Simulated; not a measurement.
# Dielectric response of CaO (110) films, part 5 of 7

Wanted: ε of rocksalt CaO (110) by finite fields on slabs, and the band edges against the vacuum where run.

Plane-wave DFT, PBEsol, built-in PAW.

So far, gap on the k-mesh (eV): step 2 (relaxation, 10 atoms, units 5) 2.15; step 23 (relaxing the film, 18 atoms, units 9) 2.40; step 24 (the relaxed film, single point, 18 atoms, units 9) 2.40; step 25 (atoms held, 18 atoms, units 9, field 0.05 V/Å) 2.20; step 26 (atoms held, 18 atoms, units 9, field -0.05 V/Å) 2.20.

## (28) Relaxation, 24 atoms, units 12

This step: plane-wave DFT, PBEsol, built-in PAW.

System of this step: CaO (110), 12 units. The cell holds 24 atoms: 12 Ca and 12 O. Cell: a = 3.401 Å, b = 4.810 Å, c = 36.707 Å, α = 90.0°, β = 90.0°, γ = 90.0°. It derives from CaO (rocksalt CaO). Vacuum lies along c.

The next thickness, treated alike, so that differences show the interior and the faces cancel.

input.yaml reads:

```yaml
crystal:
  lattice:
    - [3.40118362, 0.0, 0.0]
    - [0.0, 4.81, 0.0]
    - [0.0, 0.0, 36.7065098963]
  atoms:
    - { symbol: Ca, position: [0.5, 0.5, 0.2451881158] }
    - { symbol: O, position: [0.5, 0.0, 0.2451881158] }
    - { symbol: Ca, position: [0.0, 0.0, 0.2915175493] }
    - { symbol: O, position: [0.0, 0.5, 0.2915175493] }
    - { symbol: Ca, position: [0.5, 0.5, 0.3378469828] }
    - { symbol: O, position: [0.5, 0.0, 0.3378469828] }
    - { symbol: Ca, position: [0.0, 0.0, 0.3841764163] }
    - { symbol: O, position: [0.0, 0.5, 0.3841764163] }
    - { symbol: Ca, position: [0.5, 0.5, 0.4305058498] }
    - { symbol: O, position: [0.5, 0.0, 0.4305058498] }
    - { symbol: Ca, position: [0.0, 0.0, 0.4768352833] }
    - { symbol: O, position: [0.0, 0.5, 0.4768352833] }
    - { symbol: Ca, position: [0.5, 0.5, 0.5231647167] }
    - { symbol: O, position: [0.5, 0.0, 0.5231647167] }
    - { symbol: Ca, position: [0.0, 0.0, 0.5694941502] }
    - { symbol: O, position: [0.0, 0.5, 0.5694941502] }
    - { symbol: Ca, position: [0.5, 0.5, 0.6158235837] }
    - { symbol: O, position: [0.5, 0.0, 0.6158235837] }
    - { symbol: Ca, position: [0.0, 0.0, 0.6621530172] }
    - { symbol: O, position: [0.0, 0.5, 0.6621530172] }
    - { symbol: Ca, position: [0.5, 0.5, 0.7084824507] }
    - { symbol: O, position: [0.5, 0.0, 0.7084824507] }
    - { symbol: Ca, position: [0.0, 0.0, 0.7548118842] }
    - { symbol: O, position: [0.0, 0.5, 0.7548118842] }
kpoints:
  mp_grid: { grid: [8, 6, 1] }
hamiltonian:
  xc: pbesol
scf:
  occupations: { method: fixed }
  convergence: { dr2_threshold: 1.0e-09 }
efield:
  axis: 3
  dipole_correction: true
  ramp_position: 0.97
  ramp_width: 0.06
relax:
  f_tol: 0.003
  max_steps: 100
output:
  write_potential: true
  write_density: true
  volumetric_format: npy
```

Command:

```console
$ dft run input.yaml --threads 4 --pin off --max-ram 16384MiB --backend cpu --events-out ev --progress --plain --runs-dir out
```

Numbers of over 12 decimals in the logs are rounded to 6 here.

Log:

```text
[...]
Crystal: 24 atoms, lattice volume = 600.507 Å³
Basis set: ecut = 420 eV, 11693 PW (Γ), exchange–correlation on 48×72×500 points (8 copies of the dense FFT grid, shifted against one another)
Bands: 120, of which v1, the nominal top of the filled ones, is band 96 counted from 1 (95 counted from 0)
Symmetry: 4 space group operations
k-points: 20 of 48
[...]
- { symbol: Ca, position: [0.5, 0.5, 0.614516] }
    - { symbol: O, position: [0.5, 0.0, 0.614882] }
    - { symbol: Ca, position: [0.0, 0.0, 0.659254] }
    - { symbol: O, position: [0.0, 0.5, 0.658722] }
    - { symbol: Ca, position: [0.5, 0.5, 0.707519] }
    - { symbol: O, position: [0.5, 0.0, 0.708123] }
    - { symbol: Ca, position: [0.0, 0.0, 0.748276] }
    - { symbol: O, position: [0.0, 0.5, 0.747313] }
[key lines of the parts left out:]
SCF converged after 6 iterations
Free energy (F): -28293.985015 eV
Fermi energy:    2.815908 eV
Dipole field:    D = -0.000000 V/Å  (p = -0.000000 e·Å, saw-weighted, corrected)
Work function:   Φ+ = 3.7200 eV   Φ− = 3.7201 eV
```

Run time: 4.8 min. Hardware: 4 threads of Arm Neoverse V1, shared host; peak memory 2 GiB; 19 min of CPU time.

The relaxation took 6 steps and lowered the energy by 0.48 eV; the largest force on the free atoms ends at 6.1e-4 eV/Å.

The gap is 2.42 eV, with the valence edge 3.72 eV and the conduction edge 1.30 eV under the upper vacuum level.

## (29) Single point on the relaxed film, 24 atoms, units 12

The next thickness, treated alike, so that differences show the interior and the faces cancel.

input.yaml reads:

```yaml
crystal:
  lattice:
    - [3.40118362, 0.0, 0.0]
    - [0.0, 4.81, 0.0]
    - [0.0, 0.0, 36.7065098963]
  atoms:
    - { symbol: Ca, position: [0.5, 0.5, 0.2517238068] }
    - { symbol: O, position: [0.5, 0.0, 0.25268685] }
    - { symbol: Ca, position: [0.0, 0.0, 0.2924811018] }
    - { symbol: O, position: [0.0, 0.5, 0.2918767963] }
    - { symbol: Ca, position: [0.5, 0.5, 0.3407463942] }
    - { symbol: O, position: [0.5, 0.0, 0.3412776608] }
    - { symbol: Ca, position: [0.0, 0.0, 0.3854842453] }
    - { symbol: O, position: [0.0, 0.5, 0.385117718] }
    - { symbol: Ca, position: [0.5, 0.5, 0.4315834471] }
    - { symbol: O, position: [0.5, 0.0, 0.4318456861] }
    - { symbol: Ca, position: [0.0, 0.0, 0.477099049] }
    - { symbol: O, position: [0.0, 0.5, 0.4768905425] }
    - { symbol: Ca, position: [0.5, 0.5, 0.5229009513] }
    - { symbol: O, position: [0.5, 0.0, 0.5231094581] }
    - { symbol: Ca, position: [0.0, 0.0, 0.5684165532] }
    - { symbol: O, position: [0.0, 0.5, 0.5681543138] }
    - { symbol: Ca, position: [0.5, 0.5, 0.6145157542] }
    - { symbol: O, position: [0.5, 0.0, 0.6148822821] }
    - { symbol: Ca, position: [0.0, 0.0, 0.6592536053] }
    - { symbol: O, position: [0.0, 0.5, 0.6587223389] }
    - { symbol: Ca, position: [0.5, 0.5, 0.7075188986] }
    - { symbol: O, position: [0.5, 0.0, 0.7081232036] }
    - { symbol: Ca, position: [0.0, 0.0, 0.7482761932] }
    - { symbol: O, position: [0.0, 0.5, 0.7473131499] }
kpoints:
  mp_grid: { grid: [8, 6, 1] }
hamiltonian:
  xc: pbesol
scf:
  occupations: { method: fixed }
  convergence: { dr2_threshold: 1.0e-09 }
efield:
  axis: 3
  dipole_correction: true
  ramp_position: 0.97
  ramp_width: 0.06
output:
  eigenvalues: true
  write_potential: true
  write_density: true
  volumetric_format: npy
```

Log:

```text
[...]
Crystal: 24 atoms, lattice volume = 600.507 Å³
Basis set: ecut = 420 eV, 11693 PW (Γ)
Bands: 120, of which v1, the nominal top of the filled ones, is band 96 counted from 1 (95 counted from 0)
Symmetry: 4 space group operations
k-points: 20 of 48
[...]
k-point 0: bands = [... 92 lower, 2.4375, 2.4383, 2.8132, 2.8157, 5.2376, 5.2416, 6.0110, 6.3779, ... 20 higher]
  k-point 1: bands = [... 92 lower, 2.3410, 2.3590, 2.7767, 2.7787, 5.3916, 5.3945, 6.1240, 6.4766, ... 20 higher]
  k-point 2: bands = [... 92 lower, 2.3027, 2.3100, 2.7072, 2.7082, 5.7430, 5.7449, 6.4416, 6.7035, ... 20 higher]
  k-point 19: bands = [... 92 lower, 1.9772, 1.9772, 2.4080, 2.4080, 7.0126, 7.0126, 8.3752, 8.3752, ... 20 higher]
[key lines of the parts left out:]
SCF converged after 11 iterations
Free energy (F): -28293.984955 eV
Fermi energy:    2.815742 eV
Dipole field:    D = -0.000000 V/Å  (p = -0.000000 e·Å, saw-weighted, corrected)
Work function:   Φ+ = 3.7205 eV   Φ− = 3.7205 eV
```

Elapsed: 81 s, on 4 threads; peak memory 2.4 GiB; 5.3 min of CPU time.

The gap is 2.42 eV, with the valence edge 3.72 eV and the conduction edge 1.30 eV under the upper vacuum level.

## (30) Single point, 24 atoms, units 12, field 0.05 V/Å

input.yaml, as its differences from that of step 29:

```diff
@@ -36,3 +36,3 @@
   occupations: { method: fixed }
-  convergence: { dr2_threshold: 1.0e-09 }
+  convergence: { dr2_threshold: 1.0e-10 }
 efield:
@@ -42,4 +42,4 @@
   ramp_width: 0.06
+  amplitude: 0.05
 output:
-  eigenvalues: true
   write_potential: true
```

Log:

```text
[...]
Crystal: 24 atoms, lattice volume = 600.507 Å³
Basis set: ecut = 420 eV, 11693 PW (Γ)
Bands: 120, of which v1, the nominal top of the filled ones, is band 96 counted from 1 (95 counted from 0)
Symmetry: 4 space group operations
k-points: 20 of 48
[...]
k-point 0: bands = [... 92 lower, 2.4556, 2.5485, 2.7032, 2.9258, 5.0675, 5.4079, 6.0025, 6.3565, ... 20 higher]
  k-point 1: bands = [... 92 lower, 2.2620, 2.4459, 2.6663, 2.8891, 5.2206, 5.5620, 6.1146, 6.4708, ... 20 higher]
  k-point 2: bands = [... 92 lower, 2.2128, 2.4039, 2.5960, 2.8193, 5.5762, 5.9091, 6.4264, 6.7077, ... 20 higher]
  k-point 19: bands = [... 92 lower, 1.8640, 2.0903, 2.2890, 2.5265, 6.8792, 7.1455, 8.2720, 8.3237, ... 20 higher]
[key lines of the parts left out:]
SCF converged after 15 iterations
Free energy (F): -28293.986760 eV
Fermi energy:    2.925826 eV
Dipole field:    D = 0.021758 V/Å  (p = 0.072206 e·Å, saw-weighted, corrected)
```

Elapsed: 98 s, on 4 threads; peak memory 2.4 GiB; 6.4 min of CPU time.

The dipole is 0.0722 e·Å, and the gap on the mesh 2.142 eV.

## (31) Atoms held, 24 atoms, units 12, field -0.05 V/Å

input.yaml, as its differences from that of step 30:

```diff
@@ -42,3 +42,3 @@
   ramp_width: 0.06
-  amplitude: 0.05
+  amplitude: -0.05
 output:
```

Log:

```text
[...]
Crystal: 24 atoms, lattice volume = 600.507 Å³
Basis set: ecut = 420 eV, 11693 PW (Γ)
Bands: 120, of which v1, the nominal top of the filled ones, is band 96 counted from 1 (95 counted from 0)
Symmetry: 4 space group operations
k-points: 20 of 48
[...]
k-point 0: bands = [... 92 lower, 2.4556, 2.5485, 2.7032, 2.9258, 5.0675, 5.4079, 6.0025, 6.3565, ... 20 higher]
  k-point 1: bands = [... 92 lower, 2.2620, 2.4459, 2.6663, 2.8891, 5.2206, 5.5620, 6.1146, 6.4708, ... 20 higher]
  k-point 2: bands = [... 92 lower, 2.2128, 2.4039, 2.5960, 2.8193, 5.5762, 5.9091, 6.4264, 6.7077, ... 20 higher]
  k-point 19: bands = [... 92 lower, 1.8640, 2.0903, 2.2890, 2.5265, 6.8792, 7.1455, 8.2720, 8.3237, ... 20 higher]
[key lines of the parts left out:]
SCF converged after 15 iterations
Free energy (F): -28293.986760 eV
Fermi energy:    2.925826 eV
Dipole field:    D = -0.021758 V/Å  (p = -0.072206 e·Å, saw-weighted, corrected)
```

Wall time 98 s (4 threads); peak memory 2.4 GiB; 6.4 min of CPU time.

The dipole is -0.0722 e·Å, and the gap on the mesh 2.142 eV.

## (32) Response with the atoms held, 24 atoms, units 12

This step: plane-wave DFT, PBEsol, built-in PAW; response to a field along the normal, atoms held.

Local field over the applied field, running mean. From the potentials at -0.05 and 0.05 V/Å; running mean over 1.701 Å, taken twice. The local field over applied field by z:

```
z (Å)  local field over applied field
  5.0                           0.993
  7.5                           0.724
 10.0                           0.185
 12.5                           0.265
 15.0                           0.266
 17.5                           0.260
 20.0                           0.257
 22.5                           0.256
 25.0                           0.281
 27.5                           0.234
 30.0                           0.895
```

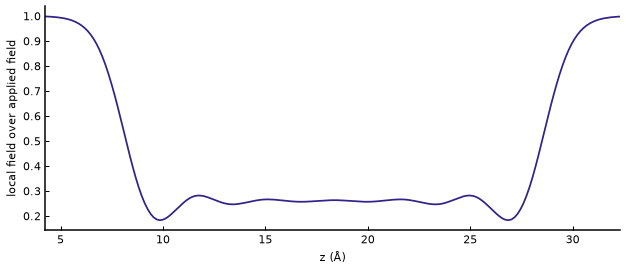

Local field over applied field, plotted against z.

The induced dipole is that of a conductor 15.97 Å thick.

## (33) Field on, atoms free, 24 atoms, units 12, field 0.05 V/Å

This step: plane-wave DFT, PBEsol, built-in PAW.

The same pair of relaxations in the field for this thickness.

input.yaml, as its differences from that of step 31:

```diff
@@ -42,3 +42,6 @@
   ramp_width: 0.06
-  amplitude: -0.05
+  amplitude: 0.05
+relax:
+  f_tol: 0.0006
+  max_steps: 70
 output:
```

Log:

```text
[...]
Crystal: 24 atoms, lattice volume = 600.507 Å³
Basis set: ecut = 420 eV, 11693 PW (Γ), exchange–correlation on 48×72×500 points (8 copies of the dense FFT grid, shifted against one another)
Bands: 120, of which v1, the nominal top of the filled ones, is band 96 counted from 1 (95 counted from 0)
Symmetry: 4 space group operations
k-points: 20 of 48
[...]
- { symbol: O, position: [0.0, 0.5, 0.568119] }
    - { symbol: Ca, position: [0.5, 0.5, 0.614545] }
    - { symbol: O, position: [0.5, 0.0, 0.614862] }
    - { symbol: Ca, position: [0.0, 0.0, 0.659302] }
    - { symbol: O, position: [0.0, 0.5, 0.658680] }
    - { symbol: Ca, position: [0.5, 0.5, 0.707537] }
    - { symbol: O, position: [0.5, 0.0, 0.708125] }
    - { symbol: Ca, position: [0.0, 0.0, 0.748335] }
    - { symbol: O, position: [0.0, 0.5, 0.747260] }
[key lines of the parts left out:]
SCF converged after 7 iterations
Free energy (F): -28293.987273 eV
Fermi energy:    2.840860 eV
Dipole field:    D = 0.027209 V/Å  (p = 0.090295 e·Å, saw-weighted, corrected)
```

The job ended after 3.6 min (4 threads; peak memory 2 GiB).

The relaxation took 4 steps and lowered the energy by 4.5e-4 eV; the largest force on the free atoms ends at 5.1e-4 eV/Å.

The dipole is 0.0903 e·Å, and the gap on the mesh 2.325 eV.

## (34) Relaxing in the field, 24 atoms, units 12, field -0.05 V/Å

The opposite sign, again from the field-free geometry; the difference of the two cancels what relaxes without a field.

input.yaml, as its differences from that of step 33:

```diff
@@ -42,3 +42,3 @@
   ramp_width: 0.06
-  amplitude: 0.05
+  amplitude: -0.05
 relax:
```

Log:

```text
[...]
Crystal: 24 atoms, lattice volume = 600.507 Å³
Basis set: ecut = 420 eV, 11693 PW (Γ), exchange–correlation on 48×72×500 points (8 copies of the dense FFT grid, shifted against one another)
Bands: 120, of which v1, the nominal top of the filled ones, is band 96 counted from 1 (95 counted from 0)
Symmetry: 4 space group operations
k-points: 20 of 48
[...]
- { symbol: O, position: [0.0, 0.5, 0.568195] }
    - { symbol: Ca, position: [0.5, 0.5, 0.614494] }
    - { symbol: O, position: [0.5, 0.0, 0.614910] }
    - { symbol: Ca, position: [0.0, 0.0, 0.659213] }
    - { symbol: O, position: [0.0, 0.5, 0.658776] }
    - { symbol: Ca, position: [0.5, 0.5, 0.707511] }
    - { symbol: O, position: [0.5, 0.0, 0.708134] }
    - { symbol: Ca, position: [0.0, 0.0, 0.748229] }
    - { symbol: O, position: [0.0, 0.5, 0.747379] }
[key lines of the parts left out:]
SCF converged after 7 iterations
Free energy (F): -28293.987273 eV
Fermi energy:    2.840861 eV
Dipole field:    D = -0.027209 V/Å  (p = -0.090295 e·Å, saw-weighted, corrected)
```

Elapsed: 3.6 min, on 4 threads; peak memory 2 GiB; 14 min of CPU time.

The relaxation took 4 steps and lowered the energy by 4.5e-4 eV; the largest force on the free atoms ends at 5.1e-4 eV/Å.

The dipole is -0.0903 e·Å, and the gap on the mesh 2.325 eV.

## (35) Response with the atoms relaxed, 24 atoms, units 12

This step: plane-wave DFT, PBEsol, built-in PAW; response to a field along the normal, atoms relaxed.

The local field over applied field oscillates, so the rows of the table below give means over windows of 3.23 Å about each position, cut where the curve ends. Its maxima inside the range that stand out by 2 % of the span (Å: value): 11.3: 0.175, 14.5: 0.104, 18.4: 0.0797, 22.2: 0.104, 25.4: 0.175. Its minima: 9.5: -0.0697, 12.9: 9.2e-4, 16.3: 0.0400, 20.4: 0.0400, 23.8: 9.2e-4, 27.2: -0.0697.

Local field over the applied field, running mean. From the potentials at -0.05 and 0.05 V/Å; running mean over 1.701 Å, taken twice. The local field over applied field by z; means over each step:

```
z (Å)  local field over applied field
 5.87                           0.940
 9.10                           0.160
12.33                          0.0784
15.56                          0.0681
18.79                          0.0657
22.02                          0.0671
25.25                          0.0810
28.48                           0.372
31.71                           0.977
```

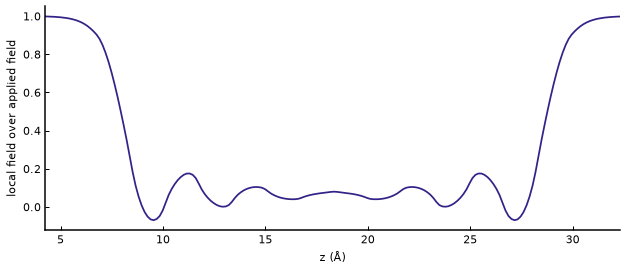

Local field over applied field, plotted against z.

The induced dipole is that of a conductor 19.97 Å thick.

## (36) Relaxation, 32 atoms, units 16

This step: plane-wave DFT, PBEsol, built-in PAW.

System of this step: CaO (110), 16 units. The cell holds 32 atoms: 16 Ca and 16 O. Cell: a = 3.401 Å, b = 4.810 Å, c = 43.509 Å, α = 90.0°, β = 90.0°, γ = 90.0°. It derives from CaO (rocksalt CaO). Vacuum lies along c.

The next thickness, treated alike, so that differences show the interior and the faces cancel.

input.yaml reads:

```yaml
crystal:
  lattice:
    - [3.40118362, 0.0, 0.0]
    - [0.0, 4.81, 0.0]
    - [0.0, 0.0, 43.5088771313]
  atoms:
    - { symbol: Ca, position: [0.5, 0.5, 0.2068543385] }
    - { symbol: O, position: [0.5, 0.0, 0.2068543385] }
    - { symbol: Ca, position: [0.0, 0.0, 0.2459404267] }
    - { symbol: O, position: [0.0, 0.5, 0.2459404267] }
    - { symbol: Ca, position: [0.5, 0.5, 0.2850265149] }
    - { symbol: O, position: [0.5, 0.0, 0.2850265149] }
    - { symbol: Ca, position: [0.0, 0.0, 0.3241126031] }
    - { symbol: O, position: [0.0, 0.5, 0.3241126031] }
    - { symbol: Ca, position: [0.5, 0.5, 0.3631986913] }
    - { symbol: O, position: [0.5, 0.0, 0.3631986913] }
    - { symbol: Ca, position: [0.0, 0.0, 0.4022847795] }
    - { symbol: O, position: [0.0, 0.5, 0.4022847795] }
    - { symbol: Ca, position: [0.5, 0.5, 0.4413708677] }
    - { symbol: O, position: [0.5, 0.0, 0.4413708677] }
    - { symbol: Ca, position: [0.0, 0.0, 0.4804569559] }
    - { symbol: O, position: [0.0, 0.5, 0.4804569559] }
    - { symbol: Ca, position: [0.5, 0.5, 0.5195430441] }
    - { symbol: O, position: [0.5, 0.0, 0.5195430441] }
    - { symbol: Ca, position: [0.0, 0.0, 0.5586291323] }
    - { symbol: O, position: [0.0, 0.5, 0.5586291323] }
    - { symbol: Ca, position: [0.5, 0.5, 0.5977152205] }
    - { symbol: O, position: [0.5, 0.0, 0.5977152205] }
    - { symbol: Ca, position: [0.0, 0.0, 0.6368013087] }
    - { symbol: O, position: [0.0, 0.5, 0.6368013087] }
    - { symbol: Ca, position: [0.5, 0.5, 0.6758873969] }
    - { symbol: O, position: [0.5, 0.0, 0.6758873969] }
    - { symbol: Ca, position: [0.0, 0.0, 0.7149734851] }
    - { symbol: O, position: [0.0, 0.5, 0.7149734851] }
    - { symbol: Ca, position: [0.5, 0.5, 0.7540595733] }
    - { symbol: O, position: [0.5, 0.0, 0.7540595733] }
    - { symbol: Ca, position: [0.0, 0.0, 0.7931456615] }
    - { symbol: O, position: [0.0, 0.5, 0.7931456615] }
kpoints:
  mp_grid: { grid: [8, 6, 1] }
hamiltonian:
  xc: pbesol
scf:
  occupations: { method: fixed }
  convergence: { dr2_threshold: 1.0e-09 }
efield:
  axis: 3
  dipole_correction: true
  ramp_position: 0.97
  ramp_width: 0.06
relax:
  f_tol: 0.003
  max_steps: 100
output:
  write_potential: true
  write_density: true
  volumetric_format: npy
```

Log:

```text
[...]
Crystal: 32 atoms, lattice volume = 711.792 Å³
Basis set: ecut = 420 eV, 13863 PW (Γ), exchange–correlation on 48×72×600 points (8 copies of the dense FFT grid, shifted against one another)
Bands: 160, of which v1, the nominal top of the filled ones, is band 128 counted from 1 (127 counted from 0)
Symmetry: 4 space group operations
k-points: 20 of 48
[...]
- { symbol: Ca, position: [0.5, 0.5, 0.673696] }
    - { symbol: O, position: [0.5, 0.0, 0.673987] }
    - { symbol: Ca, position: [0.0, 0.0, 0.711438] }
    - { symbol: O, position: [0.0, 0.5, 0.711003] }
    - { symbol: Ca, position: [0.5, 0.5, 0.752159] }
    - { symbol: O, position: [0.5, 0.0, 0.752664] }
    - { symbol: Ca, position: [0.0, 0.0, 0.786542] }
    - { symbol: O, position: [0.0, 0.5, 0.785735] }
[key lines of the parts left out:]
SCF converged after 7 iterations
Free energy (F): -37726.390681 eV
Fermi energy:    3.632448 eV
Dipole field:    D = -0.000000 V/Å  (p = -0.000001 e·Å, saw-weighted, corrected)
Work function:   Φ+ = 3.7215 eV   Φ− = 3.7215 eV
```

It took 8.9 min on 4 threads; peak memory 2.9 GiB; 35 min of CPU time.

Running mean over 1.701 Å of the planar mean; the ramp of the sawtooth is left out. The electron's electrostatic potential energy less the highest filled level by z:

```
z (Å)  electron's electrostatic potential energy less the highest filled level (eV)
    5                                                                          3.72
   10                                                                         -5.63
   15                                                                         -4.29
   20                                                                         -4.44
   25                                                                         -4.39
   30                                                                         -4.68
   35                                                                        -0.733
```

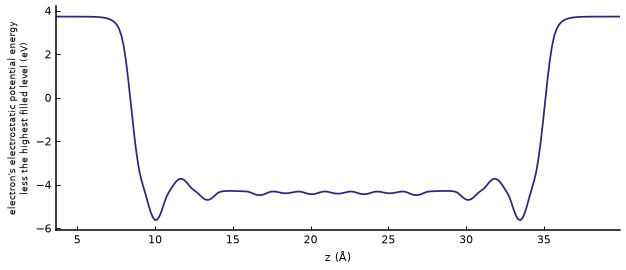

Electron's electrostatic potential energy less the highest filled level against z.

The relaxation took 6 steps and lowered the energy by 0.50 eV; the largest force on the free atoms ends at 6.8e-4 eV/Å.

The gap is 2.43 eV, with the valence edge 3.72 eV and the conduction edge 1.30 eV under the upper vacuum level.

(Continued in part 6 of 7.)

[Logs are printed without paths, hosts, clocks, repeated set-up lines and the standing remarks that a program may print on its own settings, such as how far it seeks lower states.]

[Hosts, paths, dates, database ids (printed as entryN), source tags and the programs' standing remarks are cut or masked in the printed files.]

[Maps of the electrostatic potential energy from the program leave out the sawtooth potential of an applied field or a dipole correction, so their vacuum need not be flat; planar profiles and work functions include it.]
